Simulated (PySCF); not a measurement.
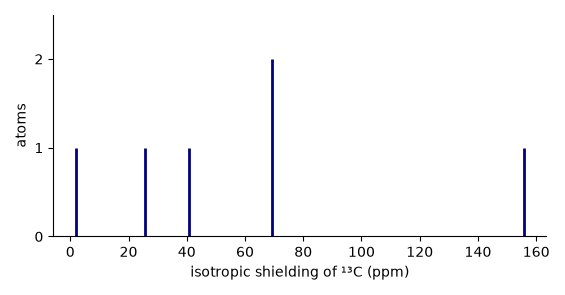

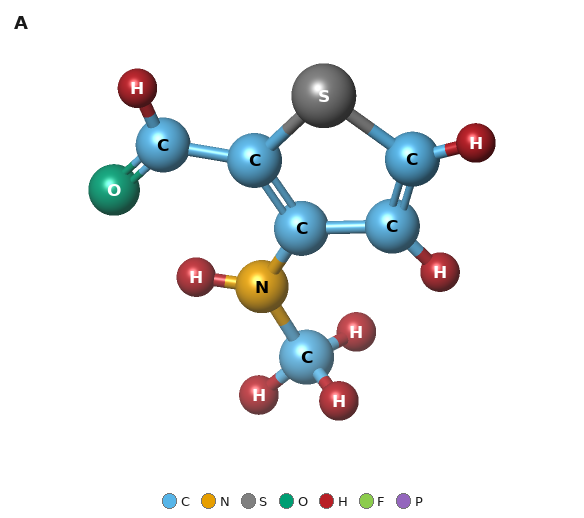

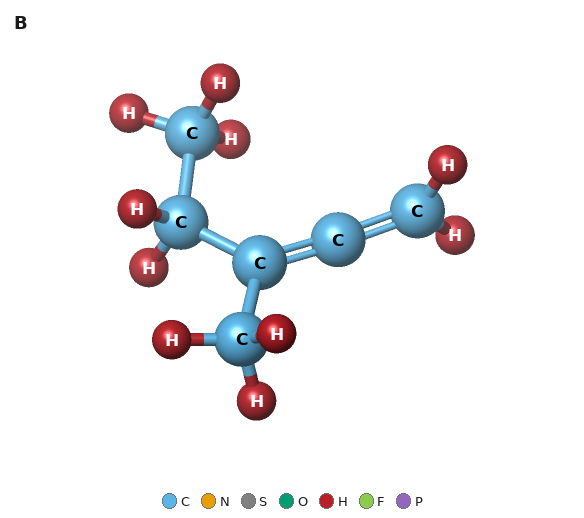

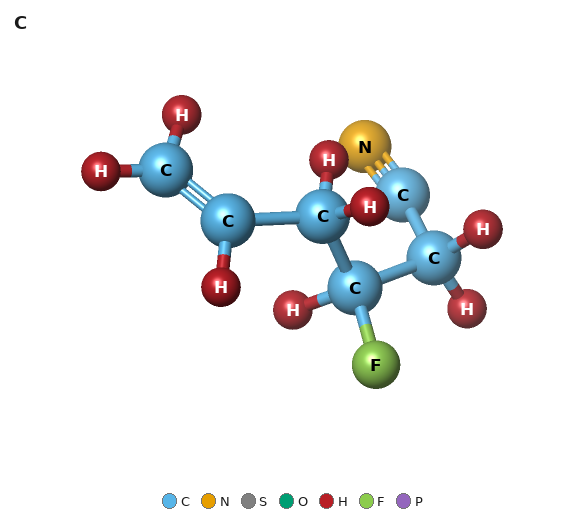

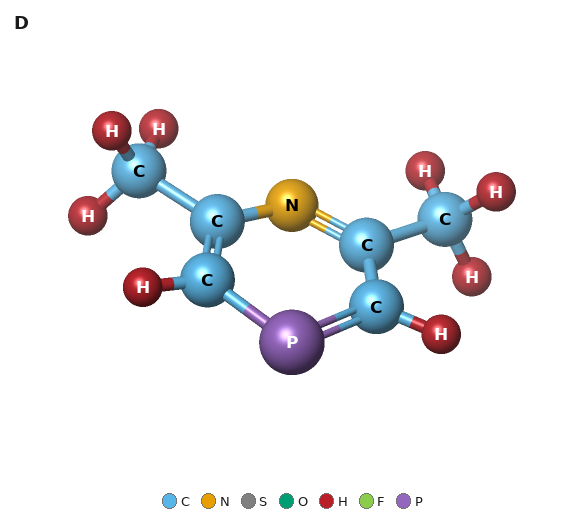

The sticks are computed shieldings of one of the molecules, for one fixed geometry (GFN2-xTB) with near-equal lines merged to their mean. Low shielding means a high chemical shift. Method: GIAO PBE0/pcSseg-1 NMR shielding, non-relativistic, gas phase (PySCF 2.14.0).

### Match the spectrum to a structure.

A, `CNc1ccsc1C=O`. Its 6 C atoms give lines at 1.8, 25.8, 40.8, 69.2 (2 atoms), 155.7 ppm.

The geometry is semi-empirical. Around P such bond lengths and angles can be off by a tenth of an ångström or more and by several degrees, and values that hang on the shape move with them.

Run times: 4 timed runs behind this (PBE0/pcSseg-1 NMR shielding; inputs of 16 atoms) needed 7.1 to 50 s of wall time each, on one thread of various AMD EPYC, Arm Neoverse and Intel Xeon processors. The hosts were shared, so the times are rough.
